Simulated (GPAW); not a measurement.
**C2HBClF: property calculation (part 2 of 2)**

The same run, continued: C2HBClF, SMILES C#CB(F)Cl; PBE/dzp, scalar-relativistic datasets (GPAW 26.7.0). The geometry comes from this level: GFN2-xTB.

Geometry of the input (Å):
```
C  -0.3191  0.3014  1.5878
C  -0.1074  0.0344  0.4333
B  0.1682  -0.2761  -1.0226
F  -0.1981  -1.4345  -1.5460
Cl 0.9596  0.8454  -2.0504
H  -0.5032  0.5293  2.5979
```

**Output, continued**
```
Atoms  # Å, Bohr magnetons
|   | symbol |        x |        y |        z |    initial magnetic moments |
|---|--------|----------|----------|----------|-----------------------------|
| 0 |      C | 4.684080 | 6.235850 | 8.138270 | ( 0.0000,  0.0000,  0.0000) |
| 1 |      C | 4.895850 | 5.968900 | 6.983700 | ( 0.0000,  0.0000,  0.0000) |
| 2 |      B | 5.171390 | 5.658380 | 5.527860 | ( 0.0000,  0.0000,  0.0000) |
| 3 |      F | 4.805100 | 4.500000 | 5.004400 | ( 0.0000,  0.0000,  0.0000) |
| 4 |     Cl | 5.962780 | 6.779900 | 4.500000 | ( 0.0000,  0.0000,  0.0000) |
| 5 |      H | 4.500000 | 6.463790 | 9.148290 | ( 0.0000,  0.0000,  0.0000) |

Unit cell  # Å
| periodic |         x |         y |         z |   lengths |    angles |
|----------|-----------|-----------|-----------|-----------|-----------|
|       no | 10.462780 |  0.000000 |  0.000000 | 10.462780 | 90.000000 |
|       no |  0.000000 | 11.279900 |  0.000000 | 11.279900 | 90.000000 |
|       no |  0.000000 |  0.000000 | 13.648290 | 13.648290 | 90.000000 |

Number of symmetries: 1
Symmetry operations  # r_c * U_cc + t_c -> r_c
|   | kind |            matrix            |
|---|------|------------------------------|
| 0 |  E   |  1, 0, 0,  0, 1, 0,  0, 0, 1 |

BZ-sampling:
  Number of BZ points: 1
  Number of IBZ points: 1

  Monkhorst-Pack size: [1, 1, 1]
  Monkhorst-Pack shift: [0, 0, 0]

K-points  # in reciprocal-cell coordinates
|   |                                coordinates |     weight |
|---|--------------------------------------------|------------|
| 0 | (  0.00000000,   0.00000000,   0.00000000) | 1.00000000 |

basis functions: 70
Spin-components: 1 (collinear spins)
Bands:           20
Projectors:      28
Spin-degeneracy: 2
Datatype:        <class 'float'>

  Storage: CPU
  Wave functions: 11_200 bytes (11_200 per core)

Parallelization:
  kpt:    1
  domain: 1
  band:   1

Density:
  Valence electrons: 26.0
  Components: 1
  Grid points: [52 56 68]
  Charge: 0.0  # |e|

Potential:
  Grid points: [52 56 68]

species:
  C:
    name:    Carbon
    Z:       6.0
    valence: 4
    core:    2
    charge:  0.0  # [|e|]
    file:    C.PBE.gz
    compensation charges:
      type: gauss
      rc: 0.20  # [Å]
      lmax: 2
    cutoffs:
      filter: 1.14  # [Å]
      core: 1.14  # [Å]
    projectors
    | kind |    occ | energy [eV] | rcut [Å] |
    |------|--------|-------------|----------|
    |   2s |  2.000 |     -13.751 |    0.635 |
    |   2p |  2.000 |      -5.284 |    0.635 |
    |    s |        |      13.461 |    0.635 |
    |    p |        |      21.927 |    0.635 |
    |    d |        |       0.000 |    0.635 |

    LCAO basis set for C:
      Name: dzp
      File: C.dzp.basis.gz
      Number of radial functions: 5
      Number of spherical harmonics: 13
        l=0, rc=5.5469 Bohr: 2s-sz confined orbital
        l=1, rc=6.6719 Bohr: 2p-sz confined orbital
        l=0, rc=3.0312 Bohr: 2s-dz split-valence wave
        l=1, rc=3.7500 Bohr: 2p-dz split-valence wave
        l=2, rc=6.6719 Bohr: d-type Gaussian polarization
      Number of RI-basis functions 0

  B:
    name:    Boron
    Z:       5.0
    valence: 3
    core:    2
    charge:  0.0  # [|e|]
    file:    B.PBE.gz
    compensation charges:
      type: gauss
      rc: 0.20  # [Å]
      lmax: 2
    cutoffs:
      filter: 1.14  # [Å]
      core: 1.38  # [Å]
    projectors
    | kind |    occ | energy [eV] | rcut [Å] |
    |------|--------|-------------|----------|
    |   2s |  2.000 |      -9.443 |    0.635 |
    |   2p |  1.000 |      -3.606 |    0.635 |
    |    s |        |      17.768 |    0.635 |
    |    p |        |      23.605 |    0.635 |
    |    d |        |       0.000 |    0.635 |

    LCAO basis set for B:
      Name: dzp
      File: B.dzp.basis.gz
      Number of radial functions: 5
      Number of spherical harmonics: 13
        l=0, rc=6.6719 Bohr: 2s-sz confined orbital
        l=1, rc=8.2188 Bohr: 2p-sz confined orbital
        l=0, rc=3.7500 Bohr: 2s-dz split-valence wave
        l=1, rc=4.6094 Bohr: 2p-dz split-valence wave
        l=2, rc=8.2188 Bohr: d-type Gaussian polarization
      Number of RI-basis functions 0

  F:
    name:    Fluorine
    Z:       9.0
    valence: 7
    core:    2
    charge:  0.0  # [|e|]
    file:    F.PBE.gz
    compensation charges:
      type: gauss
      rc: 0.20  # [Å]
      lmax: 2
    cutoffs:
      filter: 1.14  # [Å]
      core: 0.74  # [Å]
    projectors
    | kind |    occ | energy [eV] | rcut [Å] |
    |------|--------|-------------|----------|
    |   2s |  2.000 |     -29.898 |    0.635 |
    |   2p |  5.000 |     -11.110 |    0.635 |
    |    s |        |      -2.687 |    0.635 |
    |    p |        |      16.102 |    0.635 |
    |    d |        |       0.000 |    0.635 |

    LCAO basis set for F:
      Name: dzp
      File: F.dzp.basis.gz
      Number of radial functions: 5
      Number of spherical harmonics: 13
        l=0, rc=3.8594 Bohr: 2s-sz confined orbital
        l=1, rc=4.8750 Bohr: 2p-sz confined orbital
        l=0, rc=2.0156 Bohr: 2s-dz split-valence wave
        l=1, rc=2.6094 Bohr: 2p-dz split-valence wave
        l=2, rc=4.8750 Bohr: d-type Gaussian polarization
      Number of RI-basis functions 0

  Cl:
    name:    Chlorine
    Z:       17.0
    valence: 7
    core:    10
    charge:  0.0  # [|e|]
    file:    Cl.PBE.gz
    compensation charges:
      type: gauss
      rc: 0.25  # [Å]
      lmax: 2
    cutoffs:
      filter: 1.40  # [Å]
      core: 1.49  # [Å]
    projectors
    | kind |    occ | energy [eV] | rcut [Å] |
    |------|--------|-------------|----------|
    |   3s |  2.000 |     -20.689 |    0.794 |
    |   3p |  5.000 |      -8.594 |    0.794 |
    |    s |        |       6.523 |    0.794 |
    |    p |        |      18.617 |    0.794 |
    |    d |        |       0.000 |    0.794 |

    LCAO basis set for Cl:
      Name: dzp
      File: Cl.dzp.basis.gz
      Number of radial functions: 5
      Number of spherical harmonics: 13
        l=0, rc=5.1719 Bohr: 3s-sz confined orbital
        l=1, rc=6.2656 Bohr: 3p-sz confined orbital
        l=0, rc=2.8281 Bohr: 3s-dz split-valence wave
        l=1, rc=3.5156 Bohr: 3p-dz split-valence wave
        l=2, rc=6.2656 Bohr: d-type Gaussian polarization
      Number of RI-basis functions 0

  H:
    name:    Hydrogen
    Z:       1.0
    valence: 1
    core:    0
    charge:  0.0  # [|e|]
    file:    H.PBE.gz
    compensation charges:
      type: gauss
      rc: 0.15  # [Å]
      lmax: 2
    cutoffs:
      filter: 0.85  # [Å]
      core: 0.53  # [Å]
    projectors
    | kind |    occ | energy [eV] | rcut [Å] |
    |------|--------|-------------|----------|
    |   1s |  1.000 |      -6.494 |    0.476 |
    |    s |        |      20.717 |    0.476 |
    |    p |        |       0.000 |    0.476 |

    LCAO basis set for H:
      Name: dzp
      File: H.dzp.basis.gz
      Number of radial functions: 3
      Number of spherical harmonics: 5
        l=0, rc=6.4219 Bohr: 1s-sz confined orbital
        l=0, rc=3.6094 Bohr: 1s-dz split-valence wave
        l=1, rc=6.4219 Bohr: p-type Gaussian polarization
      Number of RI-basis functions 0

Reference energy: -18006.266141  # eV

eigensolver:
  <gpaw.new.lcao.eigensolver.LCAOEigensolver object at 0x775c8a2524b0>
density mixing:
  MSR1-Mixer
  Pratt-step length: 0.05
  Maximum mixing coefficient: 0.75
  Old densities: 10
  SVD Regularization: 0.005
  Good broyden scale: 1.0
  Trust region scale: 1.0
  Backstep threshold: 4.0
  History deletion threshold: 6.0
  Fourier metric: weight=20.0, sigma=0.015

occupation numbers:
  # Zero width

FastPoissonSolver using
    Stencil: 6*3+1=19 point O(h^6) finite-difference Laplacian
    FFT axes: []
    FST axes: [np.int64(0), np.int64(1), np.int64(2)]

xc functional:
  name: PBE with 2 nearest neighbor stencil
interpolation: tri-quintic # 5. degree polynomial

Initialization done in: 4.573 s

convergence criteria:
- Maximum [total energy] change in last 3 cyles: 0.0005 eV / valence electron
- Maximum integral of absolute [dens]ity change: 0.0001 electrons / valence electron
- Maximum integral of absolute [eigenst]ate change: 4e-08 eV^2 / valence electron
maximum number of iterations: 100

SCF iterations
|iter     |     time |      energy | eigst |  dens |
|---------|----------|-------------|-------|-------|
|iter:   1| 00:00:05 |  -33.979721 |      c|       |
|iter:   2| 00:00:06 |  -33.684953 |      c| -0.97 |
|iter:   3| 00:00:06 |  -32.485903 |      c| -1.00 |
|iter:   4| 00:00:07 |  -32.482474 |      c| -1.61 |
|iter:   5| 00:00:07 |  -32.477944c|      c| -1.94 |
|iter:   6| 00:00:08 |  -32.473357c|      c| -2.17 |
|iter:   7| 00:00:08 |  -32.473337c|      c| -2.90 |
|iter:   8| 00:00:09 |  -32.473329c|      c| -3.32 |
|iter:   9| 00:00:09 |  -32.473329c|      c| -3.98 |
|iter:  10| 00:00:10 |  -32.473329c|      c| -4.58c|

Converged in 10 steps
SCF loop duration: 5.402 s (0.540 s/step)
Energy contributions relative to reference atoms: (reference = -18006.266141)

Energy contributions:
  Kinetic:          38.664917
  Coulomb:         -38.857368
  Zero:              0.809732
  External:          0.000000
  Xc:              -33.090609
  Entropy:           0.000000
  Spinorbit:         0.000000
  ----------------------------
  Free energy:     -32.473329
  Extrapolated:    -32.473329

dipole moment: (-0.011154, 0.137554, 0.254863)  # |e|*Ang

Fermi level: -4.850
Eigenvalues  # (at kpt = [0.000, 0.000, 0.000])
| band index |      eig [eV] | occ [0-2] |
|------------|---------------|-----------|
|          0 |       -30.582 |     2.000 |
|        ... |               |           |
|          5 |       -12.246 |     2.000 |
|          6 |       -11.626 |     2.000 |
|          7 |       -11.201 |     2.000 |
|          8 |        -9.147 |     2.000 |
|          9 |        -8.468 |     2.000 |
|         10 |        -7.996 |     2.000 |
|         11 |        -7.515 |     2.000 |
|         12 |        -7.188 |     2.000 |
|         13 |        -2.513 |     0.000 |
|         14 |        -0.511 |     0.000 |
|         15 |         1.880 |     0.000 |
|         16 |         2.464 |     0.000 |
|         17 |         2.852 |     0.000 |
|         18 |         5.163 |     0.000 |
|         19 |         6.021 |     0.000 |

Gap: 4.676 eV
Transition (v -> c):
  (s=0, k=0, n=12, [0.00, 0.00, 0.00]) -> (s=0, k=0, n=13, [0.00, 0.00, 0.00])
No difference between direct/indirect transitions
vacuum-level: 0.000  # V
Energy = -32.47333 eV

Forces  # eV/Ang
|        x |        y |        z |
|----------|----------|----------|
| -0.25704 |  0.31303 |  1.33255 |  # C    0
|  0.43198 | -0.51631 | -2.35803 |  # C    1
| -0.20236 | -0.16209 |  0.49578 |  # B    2
| -0.32758 | -0.88553 | -0.32440 |  # F    3
|  0.63821 |  0.94615 | -0.77351 |  # Cl   4
| -0.29298 |  0.35811 |  1.56504 |  # H    5

Force computation time: 0.189  # s
Forces (eV/Ang)
C    -0.2570    0.3130    1.3325
C     0.4320   -0.5163   -2.3580
B    -0.2024   -0.1621    0.4958
F    -0.3276   -0.8855   -0.3244
Cl    0.6382    0.9461   -0.7735
H    -0.2930    0.3581    1.5650
Dipole: 1.392 D
HOMO = -7.188 eV
LUMO                    -2.513 eV
Gap: 4.676 eV
```

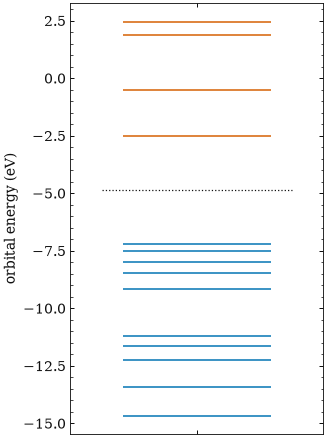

Figure 1. Orbital energies near the frontier; the dotted line parts filled from empty levels, and levels within 0.02 eV of each other stand side by side. Highest filled −7.19 eV, lowest empty −2.51 eV, 4.68 eV apart.

Cost: the GPAW run behind this (6 atoms in its input) took 11 s of wall time on one thread of Intel Xeon Platinum 8375C (Ice Lake). The host was shared with other jobs.
